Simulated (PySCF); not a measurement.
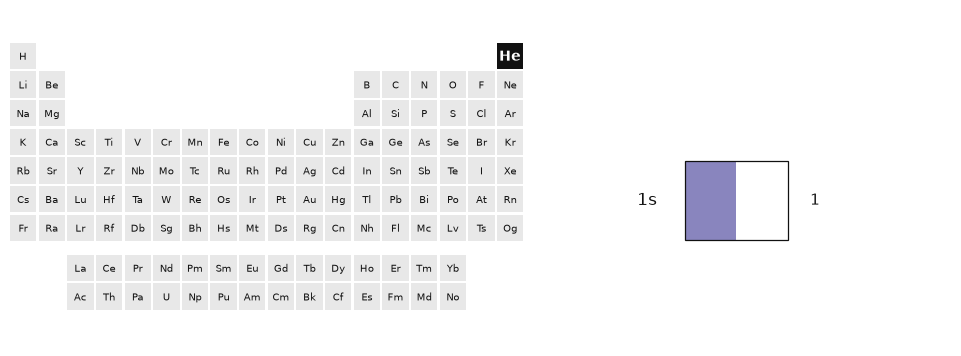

Figure 1. Left, the place of helium in the periodic table; right, the outer shells of the nominal configuration: a box for each of the 2l + 1 orbitals, shaded by the share of the shell that is filled, with the electron count at the right.

Atomic calculation, with input and output: He⁺

- system: He⁺, configuration 1s1, multiplicity 2.
- method: unrestricted B3LYP, 6-31G*, non-relativistic, point nucleus (PySCF)

**Summary**

| quantity | value |
| --- | --- |
| outcome | converged |
| total energy | −1.993157 hartree |
| kinetic energy | 1.987013 hartree |
| ⟨S²⟩ | 0.750 |
| SCF iterations | 15 |
| hardware | 1 thread of Arm Neoverse N1, 77 GiB of memory available, shared host |

**Notes**

To bear in mind: level shift left on, which raises the virtual orbital energies.

**Input**
```python
from pyscf import gto, scf, dft, mp, cc
import basis_set_exchange as bse
mol = gto.M(atom="He 0 0 0", charge=1, spin=1, symmetry="D2h",
            basis=gto.basis.parse(bse.get_basis("6-31G*", elements=["He"], fmt="nwchem", header=False)))
mf = dft.UKS(mol, xc="B3LYP")
mf.irrep_nelec = {'Ag': (1, 0)}
mf.kernel()
```

The script is an equivalent of what the driver set up; the driver computed the properties (radii, ⟨L²⟩, response) afterwards. It also set what the script leaves out: max_cycle = 50, level_shift = 2.0, guess = minao. It held the occupations shell by shell, which the script's counts by irreducible representation don't always enforce.

Launched within a batch (the task file carries these settings):
```bash
OMP_NUM_THREADS=1 python <driver script> TASK.json OUT
```

**The program's output (extracts)**
```
damping factor = 0
level_shift factor = 2.0
DIIS = <class 'pyscf.scf.diis.CDIIS'>
diis_start_cycle = 1
diis_space = 10
diis_damp = 0
SCF conv_tol = 1e-09
SCF conv_tol_grad = None
number electrons alpha = 1  beta = 0
irrep_nelec {'Ag': (1, 0)}
XC functionals = B3LYP
    P. J. Stephens, F. J. Devlin, C. F. Chabalowski, and M. J. Frisch.,  J. Phys. Chem. 98, 11623 (1994)
alpha HOMO (Ag) = -0.65185676866775  LUMO (Ag) = 3.11672178740726

WARN: HOMO -0.65185676866775 >= LUMO -0.65185676866775

cycle= 1 E= -1.94321816202613  delta_E= 0.963  |g|= 0.314  |ddm|= 0.614
alpha HOMO (Ag) = -1.66847947844815  LUMO (Ag) = 2.31710522495743
  HOMO = -1.66847947845  LUMO = 0.952667337915  gap/eV = 71.32504
cycle= 2 E= -1.98067380684687  delta_E= -0.0375  |g|= 0.158  |ddm|= 0.147
alpha HOMO (Ag) = -1.62650408615038  LUMO (Ag) = 2.38470019756678
  HOMO = -1.62650408615  LUMO = 1.04613742529  gap/eV = 72.72628
cycle= 3 E= -1.99006929858199  delta_E= -0.0094  |g|= 0.0788  |ddm|= 0.0757
alpha HOMO (Ag) = -1.63095198630965  LUMO (Ag) = 2.38870158558049
  HOMO = -1.63095198631  LUMO = 1.04485861284  gap/eV = 72.81252
cycle= 4 E= -1.99239253870364  delta_E= -0.00232  |g|= 0.0392  |ddm|= 0.0384
alpha HOMO (Ag) = -1.63198596007024  LUMO (Ag) = 2.38949316059182
  HOMO = -1.63198596007  LUMO = 1.04418889577  gap/eV = 72.82243
cycle= 5 E= -1.99296760840845  delta_E= -0.000575  |g|= 0.0195  |ddm|= 0.0193
alpha HOMO (Ag) = -1.6322021104233  LUMO (Ag) = 2.38956867468467
  HOMO = -1.63220211042  LUMO = 1.04380760822  gap/eV = 72.81793
cycle= 6 E= -1.99311018698738  delta_E= -0.000143  |g|= 0.00973  |ddm|= 0.00966
alpha HOMO (Ag) = -1.63223025232657  LUMO (Ag) = 2.38951005860657
  HOMO = -1.63223025233  LUMO = 1.04357480091  gap/eV = 72.81236
cycle= 7 E= -1.99314560853387  delta_E= -3.54e-05  |g|= 0.00486  |ddm|= 0.00482
alpha HOMO (Ag) = -1.6322201722032  LUMO (Ag) = 2.38944342114142
  HOMO = -1.6322201722  LUMO = 1.04342389877  gap/eV = 72.80798
cycle= 8 E= -1.9931544336866  delta_E= -8.83e-06  |g|= 0.00244  |ddm|= 0.00241
alpha HOMO (Ag) = -1.63220569967522  LUMO (Ag) = 2.38939023328179
  HOMO = -1.63220569968  LUMO = 1.04332093209  gap/eV = 72.80479
cycle= 9 E= -1.99315664232633  delta_E= -2.21e-06  |g|= 0.00123  |ddm|= 0.0012
alpha HOMO (Ag) = -1.63219337165401  LUMO (Ag) = 2.389350246504
  HOMO = -1.63219337165  LUMO = 1.04324750419  gap/eV = 72.80245
cycle= 10 E= -1.9931571991877  delta_E= -5.57e-07  |g|= 0.000623  |ddm|= 0.0006
alpha HOMO (Ag) = -1.63218371803097  LUMO (Ag) = 2.38932008806883
  HOMO = -1.63218371803  LUMO = 1.04319312373  gap/eV = 72.80071
cycle= 11 E= -1.9931573413533  delta_E= -1.42e-07  |g|= 0.000321  |ddm|= 0.0003
alpha HOMO (Ag) = -1.63213508552818  LUMO (Ag) = 2.38917636025088
  HOMO = -1.63213508553  LUMO = 1.04293384207  gap/eV = 72.79233
cycle= 12 E= -1.99315737917812  delta_E= -3.78e-08  |g|= 0.000165  |ddm|= 0.000155
alpha HOMO (Ag) = -1.63212497894299  LUMO (Ag) = 2.38914152183539
  HOMO = -1.63212497894  LUMO = 1.04287306398  gap/eV = 72.79040
cycle= 13 E= -1.99315738925216  delta_E= -1.01e-08  |g|= 8.36e-05  |ddm|= 8.08e-05
alpha HOMO (Ag) = -1.63212269953545  LUMO (Ag) = 2.3891330678184
  HOMO = -1.63212269954  LUMO = 1.04285858409  gap/eV = 72.78995
cycle= 14 E= -1.99315739185825  delta_E= -2.61e-09  |g|= 4.2e-05  |ddm|= 4.13e-05
alpha HOMO (Ag) = -1.6321221596562  LUMO (Ag) = 2.38913099299735
  HOMO = -1.63212215966  LUMO = 1.0428550663  gap/eV = 72.78984
cycle= 15 E= -1.99315739251868  delta_E= -6.6e-10  |g|= 2.1e-05  |ddm|= 2.09e-05
converged SCF energy = -1.99315739251868  <S^2> = 0.75  2S+1 = 2
```

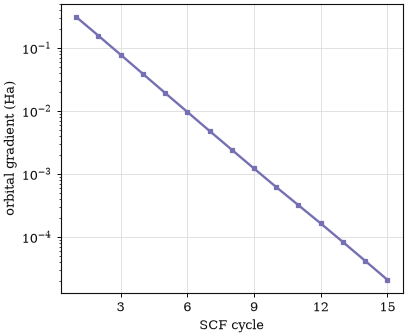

Figure 2. Convergence: orbital gradient against the SCF cycle. The residual falls at every step. It goes from 0.31 to 2.1×10⁻⁵ in 15 steps.

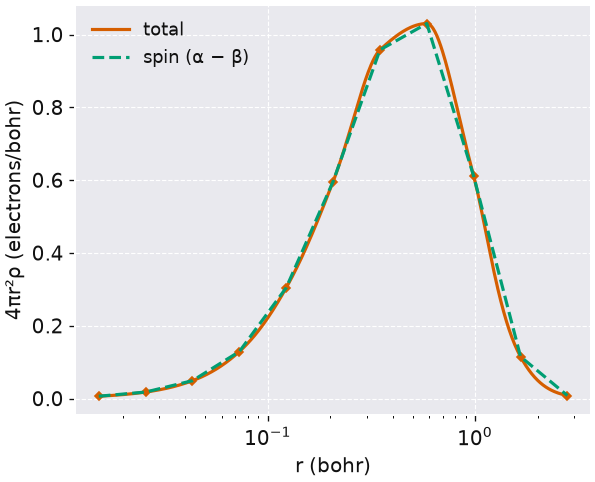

Figure 3. Spherically averaged radial density 4πr²ρ of the mean field and its spin part; markers are the stored points, which are sparse, and the line is a monotone interpolation between them. The largest stored value is 1.03 electrons/bohr at r = 0.58 bohr. Root-mean-square radii of the shells: 1s 0.894 bohr.

Time and hardware: the PySCF run behind this needed 0.14 s of wall time on one thread of Arm Neoverse N1. The machine was shared with other jobs.
